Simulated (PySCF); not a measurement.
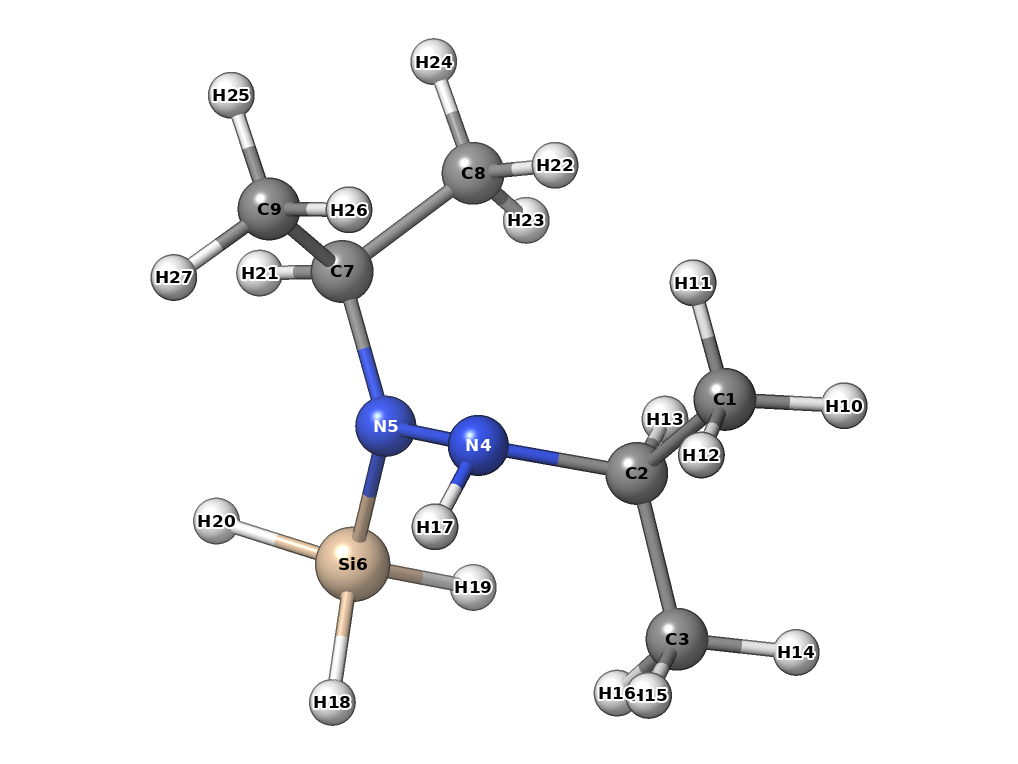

Computed geometry: GFN2-xTB optimisation. No frequency run is at hand to confirm it as a minimum. Electric field gradients from the ground-state density, PBE0/pcSseg-1 (PySCF 2.14.0), non-relativistic apart from any core potentials.

Give the largest field-gradient component, the quadrupole coupling constant and the asymmetry for 14N at N4 (Q = 20.44 mb), 14N at N5 (Q = 20.44 mb), 2H at H10 (Q = 2.86 mb), 2H at H11 (Q = 2.86 mb), 2H at H12 (Q = 2.86 mb), 2H at H13 (Q = 2.86 mb).

| atom | V_zz (a.u.) | e²qQ/h (MHz) | η |
| --- | --- | --- | --- |
| N4 | −1.451 | −6.97 | 0.41 |
| N5 | −1.379 | −6.62 | 0.53 |
| H10 | 0.317 | 0.213 | 0.02 |
| H11 | 0.318 | 0.214 | 0.02 |
| H12 | 0.316 | 0.212 | 0.03 |
| H13 | 0.292 | 0.196 | 0.04 |

The geometry is semi-empirical. Around Si such bond lengths and angles can be off by a tenth of an ångström or more and by several degrees, and values that hang on the shape move with them.

Cost: the PBE0/pcSseg-1 NMR shielding run behind this (27 atoms in its input) needed 3.6 min of wall time on one thread (processor not recorded).
